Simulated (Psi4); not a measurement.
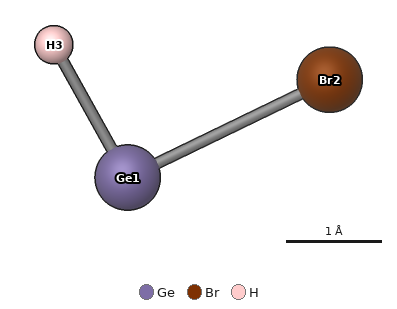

*The structure (ball-and-stick view, seen on its broad side; atoms are numbered from 1 in the order of the input). Sticks mark near contacts.*

Bond lengths as drawn: Br–Ge 2.36 Å and Ge–H 1.60 Å.

## GeHBr: frequency calculation

The run: frequency calculation of GeHBr, SMILES [GeH][Br]. Method and program: TPSS/6-311G**, RKS, dispersion D3(BJ) (Psi4 1.11).

The geometry was optimised with TPSS/6-311G**.

Input file (brgeh_ase.py):
```python
import numpy as np
from ase.calculators.psi4 import Psi4
from ase import Atoms
from ase.vibrations import Vibrations

a = Atoms(['Ge', 'Br', 'H'], positions=[
    [0.316933, -0.886562, 0.132393],
    [0.560097, 1.427683, 0.551665],
    [-1.079539, -0.698023, -0.631608],
])
calc = Psi4(atoms=a, method='tpss-d3(bj)', basis='6-311G**', memory='1600MB', num_threads=1, charge=0, multiplicity=1, label='calc')
a.calc = calc

vib = Vibrations(a, delta=0.005)
vib.run()
vib.summary()
```

Machine: 1 thread of Intel Xeon (Granite Rapids), 64 GiB of memory available, shared host.

Launched with:
```bash
python brgeh_ase.py
```

Output:
```
gradient() will perform analytic gradient computation.

   => Loading Basis Set <=

    Name: 6-311G**
    Role: ORBITAL
    Keyword: BASIS

   => TPSS-D3(BJ): Empirical Dispersion <=

        s6 =       1.000000
        s8 =       1.943500
        a1 =       0.453500
        a2 =       4.475200

         ---------------------------------------------------------
                                   SCF
                              RKS Reference
                        1 Threads,   1525 MiB Core
         ---------------------------------------------------------

  ==> Geometry <==

    Molecular point group: c1
    Full point group: C1

    Geometry (in Angstrom), charge = 0, multiplicity = 1:

       Center              X                  Y                   Z               Mass
    ------------   -----------------  -----------------  -----------------  -----------------
         GE          -0.115586653369    -1.188362321088    -0.210099888320    73.921177761000
         BR           0.127577346631     1.125882678912     0.209172111680    78.918337600000
         H           -1.512058653369    -0.999823321088    -0.969100888320     1.007825032230

  Running in c1 symmetry.

  Rotational constants: A =      6.64914  B =      0.07836  C =      0.07744 [cm^-1]
  Rotational constants: A = 199336.28388  B =   2349.06419  C =   2321.70424 [MHz]
  Nuclear repulsion =  267.559048408734100

  Charge       = 0
  Multiplicity = 1
  Electrons    = 68
  Nalpha       = 34
  Nbeta        = 34

  ==> Algorithm <==

  SCF Algorithm Type is DF.
  DIIS enabled.
  MOM disabled.
  Fractional occupation disabled.
  Guess Type is SAD.
  Energy threshold   = 1.00e-08
  Density threshold  = 1.00e-08
  Integral threshold = 1.00e-12

  ==> Primary Basis <==

  Basis Set: 6-311G**
    Blend: 6-311G**
    Number of shells: 40
    Number of basis functions: 94
    Number of Cartesian functions: 100
    Spherical Harmonics?: true
    Max angular momentum: 2

  ==> DFT Potential <==

   => LibXC <=

    Version 7.1.2

   => Composite Functional: TPSS-D3BJ2B <=

    TPSS Meta-GGA XC Functional

    Deriv               =              1
    GGA                 =           TRUE
    Meta                =           TRUE

    Exchange Hybrid     =          FALSE
    MP2 Hybrid          =          FALSE

   => Exchange Functionals <=

    1.0000   XC_MGGA_X_TPSS

   => Correlation Functionals <=

    1.0000   XC_MGGA_C_TPSS

   => LibXC Density Thresholds  <==

    XC_MGGA_C_TPSS:  1.00E-15
    XC_MGGA_X_TPSS:  1.00E-15

   => Molecular Quadrature <=

    Radial Scheme          =       TREUTLER
    Pruning Scheme         =           NONE
    Nuclear Scheme         =       TREUTLER

    Blocking Scheme        =         OCTREE
    BS radius alpha        =              1
    Pruning alpha          =              1
    Radial Points          =             75
    Spherical Points       =            302
    Total Points           =          64427
    Total Blocks           =            548
    Max Points             =            255
    Max Functions          =             84
    Weights Tolerance      =       1.00E-15

   => Loading Basis Set <=

    Name: (6-311G** AUX)
    Role: JKFIT
    Keyword: DF_BASIS_SCF

  ==> Integral Setup <==

  DFHelper Memory: AOs need 0.030 GiB; user supplied 0.844 GiB.
  SCF_SUBTYPE=INCORE selected. In-core MEM_DF algorithm will be used.
  Using in-core AOs.

  ==> MemDFJK: Density-Fitted J/K Matrices <==

    J tasked:                   Yes
    K tasked:                    No
    wK tasked:                   No
    Memory [MiB]:               864
    Algorithm:                 Core
    Schwarz Cutoff:           1E-12
    Mask sparsity (%):       8.6012
    Fitting Condition:        1E-10

   => Auxiliary Basis Set <=

  Basis Set: (6-311G** AUX)
    Blend: CC-PVTZ-JKFIT
    Number of shells: 112
    Number of basis functions: 444
    Number of Cartesian functions: 573
    Spherical Harmonics?: true
    Max angular momentum: 4

  Cached 100.0% of DFT collocation blocks in 0.273 [GiB].

  Minimum eigenvalue in the overlap matrix is 1.0246832806E-02.
  Reciprocal condition number of the overlap matrix is 2.3774392596E-03.
    Using symmetric orthogonalization.

  ==> Pre-Iterations <==

  SCF Guess: Superposition of Atomic Densities via on-the-fly atomic UHF (no occupation information).

   -------------------------
    Irrep   Nso     Nmo
   -------------------------
     A         94      94
   -------------------------
    Total      94      94
   -------------------------

  ==> Iterations <==

                           Total Energy        Delta E     RMS |[F,P]|

   @DF-RKS iter SAD: -4646.87217047322247   -4.64687e+03   0.00000e+00
   @DF-RKS iter   1: -4649.46782272902965   -2.59565e+00   4.32310e-02 ADIIS/DIIS
   @DF-RKS iter   2: -4629.52309550163500    1.99447e+01   1.21925e-01 ADIIS
   @DF-RKS iter   3: -4650.35676244221213   -2.08337e+01   3.62173e-02 ADIIS/DIIS
   @DF-RKS iter   4: -4651.57165847065517   -1.21490e+00   2.06609e-03 ADIIS/DIIS
   @DF-RKS iter   5: -4651.54842036093487    2.32381e-02   2.61534e-03 ADIIS/DIIS
   @DF-RKS iter   6: -4651.58139989538449   -3.29795e-02   4.26826e-04 ADIIS/DIIS
   @DF-RKS iter   7: -4651.58275595396208   -1.35606e-03   5.89133e-05 DIIS
   @DF-RKS iter   8: -4651.58277655601705   -2.06021e-05   1.69774e-05 DIIS
   @DF-RKS iter   9: -4651.58277799256757   -1.43655e-06   2.68469e-06 DIIS
   @DF-RKS iter  10: -4651.58277803001602   -3.74484e-08   7.63673e-07 DIIS
   @DF-RKS iter  11: -4651.58277803524015   -5.22414e-09   1.35271e-07 DIIS
   @DF-RKS iter  12: -4651.58277803536839   -1.28239e-10   2.85820e-08 DIIS
   @DF-RKS iter  13: -4651.58277803537203   -3.63798e-12   3.51956e-09 DIIS
  Energy and wave function converged.

  ==> Post-Iterations <==

   Electrons on quadrature grid:
      Ntotal   =   68.0000137458 ; deviation = 1.375e-05

    Orbital Energies [Eh]
    ---------------------

    Doubly Occupied:

       1A   -481.695535     2A   -397.736806     3A    -61.917222
       4A    -55.755584     5A    -55.754281     6A    -55.752816
       7A    -49.325362     8A    -43.865953     9A    -43.863728
      10A    -43.861357    11A     -8.467054    12A     -6.309318
      13A     -6.304668    14A     -6.300248    15A     -6.063845
      16A     -4.258270    17A     -4.251922    18A     -4.244307
      19A     -2.473525    20A     -2.472778    21A     -2.469535
      22A     -2.465995    23A     -2.465501    24A     -1.128581
      25A     -1.127431    26A     -1.121424    27A     -1.117578
      28A     -1.116357    29A     -0.712781    30A     -0.478874
      31A     -0.319286    32A     -0.282009    33A     -0.279076
      34A     -0.227242

    Virtual:

      35A     -0.144089    36A     -0.050337    37A      0.017579
      38A      0.115560    39A      0.119606    40A      0.127080
      41A      0.183864    42A      0.241967    43A      0.277106
      44A      0.280009    45A      0.300724    46A      0.307614
      47A      0.314155    48A      0.346434    49A      0.434295
      50A      0.498357    51A      0.540277    52A      0.588600
      53A      0.606152    54A      0.674693    55A      0.675197
      56A      0.833358    57A      0.836441    58A      0.854675
      59A      0.988727    60A      1.441736    61A      1.479969
      62A      1.711614    63A      1.869762    64A      1.891372
      65A      1.964225    66A      2.218126    67A      2.244393
      68A      2.258096    69A      2.294034    70A      2.347154
      71A      2.679652    72A      4.083550    73A      4.084951
      74A      4.131917    75A      4.161265    76A      4.206187
      77A      4.303774    78A      4.409340    79A      4.447834
      80A      5.365719    81A      6.362110    82A      7.396583
      83A      7.409448    84A      7.489814    85A     43.608244
      86A     47.516393    87A    223.757278    88A    223.811098
      89A    223.838656    90A    289.120070    91A    289.125966
      92A    289.216172    93A    843.419476    94A   1020.528967

    Final Occupation by Irrep:
              A
    DOCC [    34 ]
    NA   [    34 ]
    NB   [    34 ]

  @DF-RKS Final Energy: -4651.58277803537203

   => Energetics <=

    Nuclear Repulsion Energy =            267.5590484087340997
    One-Electron Energy =               -7010.8190573756128288
    Two-Electron Energy =                2262.2362870404340356
    DFT Exchange-Correlation Energy =    -170.5563325632868441
    Empirical Dispersion Energy =          -0.0027235456407254
    VV10 Nonlocal Energy =                  0.0000000000000000
    Total Energy =                      -4651.5827780353720300

Computation Completed

Properties will be evaluated at   0.000000,   0.000000,   0.000000 [a0]

Properties computed using the SCF density matrix

 Multipole Moments:

 ------------------------------------------------------------------------------------
     Multipole            Electronic (a.u.)      Nuclear  (a.u.)        Total (a.u.)
 ------------------------------------------------------------------------------------

 L = 1.  Multiply by 2.5417464519 to convert [e a0] to [Debye]
 Dipole X            :          1.3483776           -1.4090260           -0.0606484
 Dipole Y            :         -1.4066944            0.7152163           -0.6914781
 Dipole Z            :          0.5830542           -0.7016051           -0.1185508
 Magnitude           :                                                    0.7041836

 ------------------------------------------------------------------------------------

	total time  =          4 seconds =       0.07 minutes

         ------------------------------------------------------------
                                   SCF GRAD
         ------------------------------------------------------------

  ==> Geometry <==

    Molecular point group: c1
    Full point group: C1

    Geometry (in Angstrom), charge = 0, multiplicity = 1:

       Center              X                  Y                   Z               Mass
    ------------   -----------------  -----------------  -----------------  -----------------
         GE          -0.115586653369    -1.188362321088    -0.210099888320    73.921177761000
         BR           0.127577346631     1.125882678912     0.209172111680    78.918337600000
         H           -1.512058653369    -0.999823321088    -0.969100888320     1.007825032230

  Nuclear repulsion =  267.559048408734100

  ==> Basis Set <==

  Basis Set: 6-311G**
    Blend: 6-311G**
    Number of shells: 40
    Number of basis functions: 94
    Number of Cartesian functions: 100
    Spherical Harmonics?: true
    Max angular momentum: 2

  ==> DFJKGrad: Density-Fitted SCF Gradients <==

    Gradient:                    1
    J tasked:                  Yes
    K tasked:                   No
    wK tasked:                  No
    Integrals threads:           1
    Memory [MiB]:             1144
    Schwarz Cutoff:          1E-12
    Fitting Condition:       1E-10

   => Auxiliary Basis Set <=

  Basis Set: (6-311G** AUX)
    Blend: CC-PVTZ-JKFIT
    Number of shells: 112
    Number of basis functions: 444
    Number of Cartesian functions: 573
    Spherical Harmonics?: true
    Max angular momentum: 4

  ==> DFT Potential <==

   => LibXC <=

    Version 7.1.2

   => Composite Functional: TPSS-D3BJ2B <=

    TPSS Meta-GGA XC Functional

    Deriv               =              1
    GGA                 =           TRUE
    Meta                =           TRUE

    Exchange Hybrid     =          FALSE
    MP2 Hybrid          =          FALSE

   => Exchange Functionals <=

    1.0000   XC_MGGA_X_TPSS

   => Correlation Functionals <=

    1.0000   XC_MGGA_C_TPSS

   => LibXC Density Thresholds  <==

    XC_MGGA_C_TPSS:  1.00E-15
    XC_MGGA_X_TPSS:  1.00E-15

   => Molecular Quadrature <=

    Radial Scheme          =       TREUTLER
    Pruning Scheme         =           NONE
    Nuclear Scheme         =       TREUTLER

    Blocking Scheme        =         OCTREE
    BS radius alpha        =              1
    Pruning alpha          =              1
    Radial Points          =             75
    Spherical Points       =            302
    Total Points           =          64427
    Total Blocks           =            548
    Max Points             =            255
    Max Functions          =             84
    Weights Tolerance      =       1.00E-15

  -Total Gradient:
     Atom            X                  Y                   Z
    ------   -----------------  -----------------  -----------------
       1       -0.000638205797     0.000505533578    -0.000295573411
       2        0.000095569955    -0.000259334424     0.000021798533
       3        0.000561676382    -0.000295721358     0.000278380332

	total time  =          1 seconds =       0.02 minutes
```

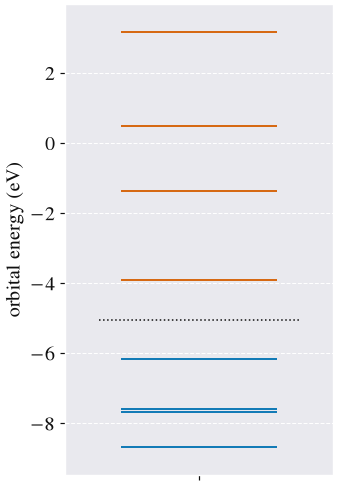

*Orbital energies near the frontier; the dotted line parts filled from empty levels, and levels within 0.02 eV of each other stand side by side.*

Highest filled −6.18 eV, lowest empty −3.92 eV, 2.26 eV apart.

Key numbers:

- outcome: converged
- total energy: −4651.582779 hartree
- dispersion energy: −0.002723 hartree
- basis functions: 94
- HOMO: −6.18 eV
- LUMO: −3.92 eV
- dipole moment: 1.79 D
- wall time: 83 s
- peak memory: 0.83 GiB
